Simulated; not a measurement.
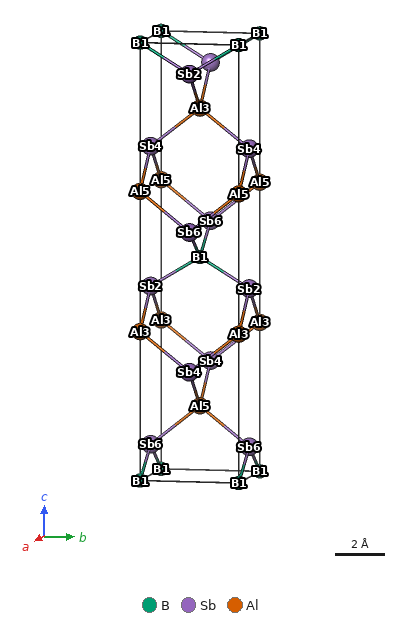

Figure 1. The input geometry (ball-and-stick view of the cell 2 times as large as that of the calculation, set on its symmetry axes, seen slightly off an axis; atoms are numbered from 1 in the order of the input). An atom can appear more than once, as a periodic image. Near neighbours in the periodic cell (some may lie outside the picture): B has 4 Sb at 2.41 Å; Sb has 2 Al at 2.63 Å and 2 B at 2.41 Å; Al has 4 Sb at 2.62 to 2.63 Å; Sb has 4 Al at 2.62 Å.

# Run report: Al2Sb3B, single-point calculation

- system: Al2Sb3B (6 atoms in the cell)
- method: DFT, PBE0, plane waves, PAW

The structure was built on a prototype by a generator; it need not be a known phase. The run did not end well. The geometry comes from this level: r2SCAN. Figures and captions count atoms from 1; the log counts them from 0 in places.

## Input file
```yaml
crystal:
  lattice:
    - [-2.0616193935, 2.0616193935, 9.0097017778]
    - [2.0616193935, -2.0616193935, 9.0097017778]
    - [2.0616193935, 2.0616193935, -9.0097017778]
  atoms:
    - { symbol: B, position: [0.0, 0.0, 0.0] }
    - { symbol: Sb, position: [0.4307830409, 0.9307830409, 0.5] }
    - { symbol: Al, position: [0.339858652, 0.339858652, 0.0] }
    - { symbol: Sb, position: [0.75, 0.25, 0.5] }
    - { symbol: Al, position: [0.660141348, 0.660141348, 0.0] }
    - { symbol: Sb, position: [0.0692169591, 0.5692169591, 0.5] }
kpoints:
  mp_grid: { grid: [6, 6, 6] }
  band_path:
    path:
      - [0.0, 0.0, 0.0]
      - [0.0, 0.0, 0.5]
      - [0.25, 0.25, 0.25]
      - [0.0, 0.5, 0.0]
      - [0.5, 0.5, -0.5]
      - [0.2630898949, 0.7369101051, -0.2630898949]
      - [-0.2630898949, 0.2630898949, 0.2630898949]
      - [-0.0261797897, 0.0261797897, 0.5]
      - [0.5, 0.5, -0.0261797897]
    npoints: 1
hamiltonian:
  xc: pbe0
scf:
  occupations: { method: fixed }
  n_extra_bands: 5
output:
  forces: true
  stress: true
  eigenvalues: true
  write_density: true
  write_potential: true
  elf: true
  volumetric_format: npy
```

Machine: 4 threads of Intel Xeon @ 2.50GHz (Skylake/Cascade Lake), 189 GiB of memory available, shared host.

Run as:
```bash
dft run input.yaml --threads 4 --pin off --max-ram 6451MiB --backend cpu --events-out ev --progress --plain --runs-dir out
```

## What the program printed
```
Warning: output.stress: scf.convergence.dr2_threshold = 1e-7 eV (the SCF's general default) is looser than the 6e-10 eV advised for a printed stress (1e-10 eV for each atom of the cell: 6). What an SCF threshold leaves in a stress goes as its square root, and in the free energy as the threshold itself, and one threshold admits the most on a small cell: of the crystals measured, under no hybrid functional and no lock of the moments, on runs that ended without the residual-converged pass, on stresses that held no estimate of that error, the worst erred by over 100 MPa in a component at 1e-7 eV an atom and by under 5 at 1e-10. Set scf.convergence.dr2_threshold to 6e-10 eV or tighter. The threshold is an SCF's pass mark: one that does not reach it within its budget of iterations ends unconverged, or closes short of it on a stop that the run arms, and scf.convergence.dr2_threshold's page says what that costs each kind of run
Warning: output.stress: scf.exx.energy_threshold = 1e-6 eV is looser than the 6e-8 eV advised for a stress under a hybrid functional (1e-8 eV for each atom of the cell: 6). Every SCF of the exchange loop can meet its threshold on dr2 while the loop round them stops early: no threshold on dr2 bounds what that leaves in the stress. Set scf.exx.energy_threshold to 6e-8 eV or tighter. The threshold is the loop's pass mark: a loop that does not reach it within its budget of cycles ends unconverged, and scf.exx.energy_threshold's page has the law
basis.fft_grid_basis auto: the FFT boxes are laid along the combinations [[1, -1, 0], [0, 1, 0], [1, 0, 1]] of the cell's own vectors, 5.831, 9.470 and 4.123 Å long. The dense box has 40×64×30 points. Along the cell's own vectors, as sized, it would have 64×64×64, 3.41 times as many. Of the 8 symmetry operations that the crystal satisfies within crystal.symmetry.tolerance (time reversal apart; of a slab, those that keep its plane) the dense box along the cell's own vectors carries 8, and the one as laid loses 7 of those. basis.fft_grid_basis: typed keeps the cell's own vectors: state it where this run's energies or levels are differenced outside the engine with another run's, or held beside a run that keeps those vectors. Those combinations have planes normal to reciprocal vector 3, as the cell's own vectors have. Each planar average written beside output.write_density, output.write_potential has a row for each plane of the box: 30. The volumetric files lie along those combinations, not along the cell's own vectors: a cube or XSF file states them, and fields.json those of NumPy files.
scf.n_extra_bands = 5 over 27 filled bands (N_el = 54.0): the run solves 32 bands
Engine: dft, x86_64-unknown-linux-gnu
Pseudopotentials: kind: paw
Pseudopotential: B, paw, valence charge 3, recommended cutoff 420 eV (normal), B.paw
Pseudopotential: Sb, paw, valence charge 15, recommended cutoff 420 eV (normal), Sb.paw
Pseudopotential: Al, paw, valence charge 3, recommended cutoff 420 eV (normal), Al.paw
Functional definition: PBE0
  parameter a = 0.25
  parameter kappa = 0.804
  parameter beta = 0.06672455060314922
  exchange = (1 - a)*pbe_x(kappa = kappa, mu = beta*pi^2/3) + a*exact_x
  correlation = pbe_c(beta = beta)
davidson cushion auto → on  (no smearing: the cushion is to keep the highest requested band from converging to the state above it; pin scf.eigensolver.cushion to override)
Crystal: 6 atoms, lattice volume = 153.175 Å³
Basis set: ecut = 420 eV, 2979 PW (Γ), FFT grids on a1−a2, a2, a1+a3, exchange–correlation on 80×128×60 points (8 copies of the dense FFT grid, shifted against one another)
Bands: 32, of which v1, the nominal top of the filled ones, is band 27 counted from 1 (26 counted from 0)
Symmetry: 8 space group operations
Space group: I-4m2 (ITA 119), of the structure as read, at distance tolerance 5.4e-5 Å
k-points: 30 of 216 (time reversal used)
Non-local potential: B, projectors of the file, l = 0: 2, l = 1: 2, l = 2: 1
Non-local potential: Sb, projectors of the file, l = 0: 2, l = 1: 2, l = 2: 2, l = 3: 2
Non-local potential: Al, projectors of the file, l = 0: 2, l = 1: 2, l = 2: 1
PAW form: soft (Blöchl's): semilocal exchange-correlation on the pseudo side does not see the compensation charge
PAW frozen core: B, regenerated for the run's functional, and the local potential with it (the file was generated under x = pbe(κ = 0.804, μ = 0.2195149727645171), c = pbe(β = 0.06672455060314922))
PAW frozen core: Sb, regenerated for the run's functional, and the local potential with it (the file was generated under x = pbe(κ = 0.804, μ = 0.2195149727645171), c = pbe(β = 0.06672455060314922))
PAW frozen core: Al, regenerated for the run's functional, and the local potential with it (the file was generated under x = pbe(κ = 0.804, μ = 0.2195149727645171), c = pbe(β = 0.06672455060314922))
PAW one-centre angular grid: B, 110 points (default); XC on 64 Gauss nodes
PAW one-centre angular grid: Sb, 590 points (default); XC on 64 Gauss nodes
PAW one-centre angular grid: Al, 110 points (default); XC on 64 Gauss nodes
Initial density: superposition of atomic densities (neutral atoms: chi_scale 0, normalization atom), corrected by the library's trained network
Initial wavefunctions: pseudopotential atomic-orbital guess
Functional: x = pbe(κ = 0.804, μ = 0.2195149727645171), c = pbe(β = 0.06672455060314922), warm-up for x = 0.75 pbe(κ = 0.804, μ = 0.2195149727645171) + 0.25 exact, c = pbe(β = 0.06672455060314922)
SCF iter   1: F=—  HF=-20683.396571 eV  |F-HF|=—  |Δ(HF+E_count)|=         —  Δρ=2.42e-3  dr2=2.53e-2  ethr=1.77e-3  ⟨swp⟩=9.1  Hψ=4359  notcnv=0
preconditioner: auto → none  [insulator: Δε(μ)=0.187 eV  Ē_g=7.325 eV  n_scr=34 (ndim 8)  ℏωp=14.7 eV  f_vac=0.010]
SCF iter   2: F=—  HF=-20683.397688 eV  |F-HF|=—  |Δ(HF+E_count)|=   1.12e-3  Δρ=1.88e-3  dr2=2.52e-2  ethr=4.68e-5  ⟨swp⟩=5.2  Hψ=2949  notcnv=0  defer=4
iter 3 solved again at ethr=3.68e-6 eV; its pass at ethr=4.67e-5 eV (dr2=1.99e-3 eV) is discarded
SCF iter   3: F=—  HF=-20683.393418 eV  |F-HF|=—  |Δ(HF+E_count)|=   4.27e-3  Δρ=6.52e-4  dr2=2.01e-3  ethr=3.68e-6  ⟨swp⟩=3.1  Hψ=4591  notcnv=0
SCF iter   4: F=—  HF=-20683.393257 eV  |F-HF|=—  |Δ(HF+E_count)|=   1.61e-4  Δρ=3.56e-4  dr2=1.56e-4  ethr=3.68e-6  ⟨swp⟩=3.3  Hψ=2264  notcnv=0
SCF iter   5: F=—  HF=-20683.393374 eV  |F-HF|=—  |Δ(HF+E_count)|=   1.17e-4  Δρ=8.64e-5  dr2=9.15e-6  ethr=2.89e-7  ⟨swp⟩=3.9  Hψ=2664  notcnv=0
SCF iter   6: F=-20683.393388 eV  HF=-20683.393387 eV  |F-HF|=3.11e-7  |Δ(HF+E_count)|=   1.34e-5  Δρ=3.94e-5  dr2=1.51e-6  ethr=1.69e-8  ⟨swp⟩=4.0  Hψ=3296  notcnv=0
SCF 1 stopped early in 6 iterations: F = -20683.393388 eV  dr2 = 1.51e-6
  greatest PAW one-centre occupation: 0.995 electrons in one spin orbital (limit 2), on the Sb atom at site 1 (counted from 0), in its partial waves of l = 2
Initial density: handed on by an earlier stage of this run
Initial wavefunctions: those handed on with the density
Functional: x = 0.75 pbe(κ = 0.804, μ = 0.2195149727645171) + 0.25 exact, c = pbe(β = 0.06672455060314922)
Frozen-core exchange: fock
SCF iter   1: F=—  HF=-20695.378224 eV  |F-HF|=—  |Δ(HF+E_count)|=         —  Δρ=4.14e-3  dr2=2.19e-2  ethr=2.79e-8  ⟨swp⟩=12.2  Hψ=6699  notcnv=0
preconditioner: auto → none  [insulator: Δε(μ)=1.242 eV  Ē_g=9.178 eV  n_scr=34 (ndim 8)  ℏωp=14.7 eV  f_vac=0.007]
SCF iter   2: F=—  HF=-20695.371926 eV  |F-HF|=—  |Δ(HF+E_count)|=   6.30e-3  Δρ=1.64e-3  dr2=5.01e-3  ethr=2.79e-8  ⟨swp⟩=7.3  Hψ=4861  notcnv=0  defer=3
SCF iter   3: F=—  HF=-20695.391938 eV  |F-HF|=—  |Δ(HF+E_count)|=   2.00e-2  Δρ=1.11e-3  dr2=1.23e-3  ethr=2.79e-8  ⟨swp⟩=7.6  Hψ=5021  notcnv=0
SCF iter   4: F=—  HF=-20695.391651 eV  |F-HF|=—  |Δ(HF+E_count)|=   2.87e-4  Δρ=2.11e-4  dr2=1.64e-4  ethr=2.79e-8  ⟨swp⟩=5.0  Hψ=3896  notcnv=0
SCF iter   5: F=—  HF=-20695.392490 eV  |F-HF|=—  |Δ(HF+E_count)|=   8.40e-4  Δρ=1.26e-4  dr2=4.41e-5  ethr=2.79e-8  ⟨swp⟩=5.3  Hψ=3372  notcnv=0
SCF iter   6: F=-20695.392480 eV  HF=-20695.392481 eV  |F-HF|=1.27e-6  |Δ(HF+E_count)|=   8.94e-6  Δρ=2.52e-5  dr2=8.91e-6  ethr=2.79e-8  ⟨swp⟩=4.0  Hψ=2745  notcnv=0
SCF 2 stopped early in 6 iterations: F = -20695.392480 eV  dr2 = 8.91e-6
  Residual-converged pass: ⟨swp⟩=4.0  Hψ=3122  notcnv=0  max |occ|·‖R‖ = 6.3e-6 eV (tolerance 6.7e-6 eV)  dr2=8.90e-6  dr2_onsite=1.33e-7  max |Δocc| = 0.0e0
  greatest PAW one-centre occupation: 0.996 electrons in one spin orbital (limit 2), on the Sb atom at site 1 (counted from 0), in its partial waves of l = 2
hybrid outer 1: dexx = +2.549e-2 eV, tail = 9.96e-5 eV
Frozen-core exchange: fock
SCF iter   1: F=—  HF=-20695.392443 eV  |F-HF|=—  |Δ(HF+E_count)|=         —  Δρ=3.75e-5  dr2=3.75e-6  ethr=9.22e-7  ⟨swp⟩=3.2  Hψ=2264  notcnv=0
preconditioner: auto → none  [insulator: Δε(μ)=1.307 eV  Ē_g=9.191 eV  n_scr=34 (ndim 8)  ℏωp=14.7 eV  f_vac=0.008]
SCF iter   2: F=—  HF=-20695.392447 eV  |F-HF|=—  |Δ(HF+E_count)|=   4.11e-6  Δρ=2.52e-5  dr2=1.46e-6  ethr=5.81e-9  ⟨swp⟩=5.0  Hψ=3162  notcnv=0  defer=3
SCF iter   3: F=—  HF=-20695.392446 eV  |F-HF|=—  |Δ(HF+E_count)|=   4.60e-7  Δρ=7.64e-6  dr2=1.01e-7  ethr=2.43e-9  ⟨swp⟩=3.0  Hψ=2467  notcnv=0
SCF iter   4: F=—  HF=-20695.392447 eV  |F-HF|=—  |Δ(HF+E_count)|=   2.74e-7  Δρ=2.34e-6  dr2=1.24e-8  ethr=1.28e-10  ⟨swp⟩=5.7  Hψ=3052  notcnv=0  defer=15
SCF iter   5: F=—  HF=-20695.392447 eV  |F-HF|=—  |Δ(HF+E_count)|=   3.47e-9  Δρ=3.43e-7  dr2=1.90e-9  ethr=1.96e-11  ⟨swp⟩=3.4  Hψ=2671  notcnv=0  defer=2
SCF iter   6: F=—  HF=-20695.392447 eV  |F-HF|=—  |Δ(HF+E_count)|=   1.35e-8  Δρ=6.24e-7  dr2=1.37e-9  ethr=1.00e-12  ⟨swp⟩=8.0  Hψ=3977  notcnv=0  reapply=1
SCF iter   7: F=—  HF=-20695.392447 eV  |F-HF|=—  |Δ(HF+E_count)|=  6.62e-10  Δρ=2.82e-7  dr2=4.67e-10  ethr=1.00e-12  ⟨swp⟩=7.7  Hψ=2845  notcnv=0
SCF iter   8: F=-20695.392447 eV  HF=-20695.392447 eV  |F-HF|=7.28e-12  |Δ(HF+E_count)|=  9.09e-11  Δρ=4.62e-8  dr2=2.39e-11  ethr=1.00e-12  ⟨swp⟩=3.0  Hψ=2255  notcnv=0
SCF 3 converged in 8 iterations: F = -20695.392447 eV  dr2 = 2.39e-11
  Residual-converged pass: ⟨swp⟩=3.1  Hψ=2340  notcnv=0  max |occ|·‖R‖ = 2.9e-7 eV (tolerance 3.0e-7 eV)  dr2=2.32e-11  dr2_onsite=2.36e-13  max |Δocc| = 0.0e0
  greatest PAW one-centre occupation: 0.996 electrons in one spin orbital (limit 2), on the Sb atom at site 5 (counted from 0), in its partial waves of l = 2
```

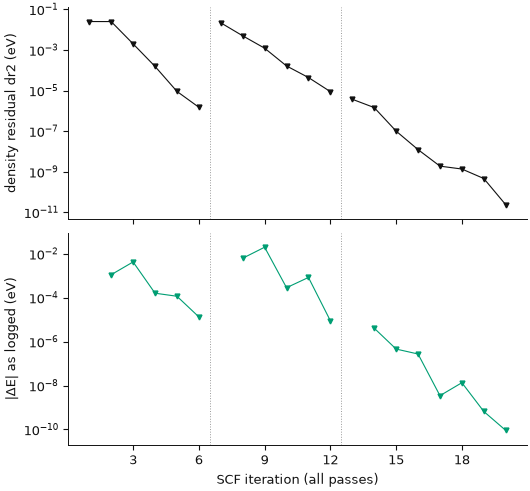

Figure 2. Convergence of the self-consistent field: density residual dr2 and size of the energy change against the SCF iteration. The run starts with a semilocal functional; after that each stretch between dotted lines is one SCF of the hybrid functional between two exact rebuilds of the exchange operator by the outer loop. Early passes are stopped at a loose threshold. The passes take 6, 6 and 8 iterations.

```
hybrid outer 2: dexx = +5.036e-6 eV, tail = 3.09e-8 eV, Δε = 3.49e-3 eV (about 9.17e-5 eV left of the loop's levels), ΔF = 5.02e-3 eV/Å (tail 5.89e-4)
NSCF: frozen V_eff on 9 k-points
```

## What the run reported

- outcome: stopped at the time limit
- space group (tolerance 0.01 Å): I-4m2 (119)
- wall time: 13 min (CPU time 46 min)
- peak memory: 5.5 GiB

## What went wrong

The run was cut off by its time limit, so the output is incomplete. Warnings of the run: the exchange loop's threshold is looser than advised for the stress; the SCF threshold is looser than advised for the printed stress.
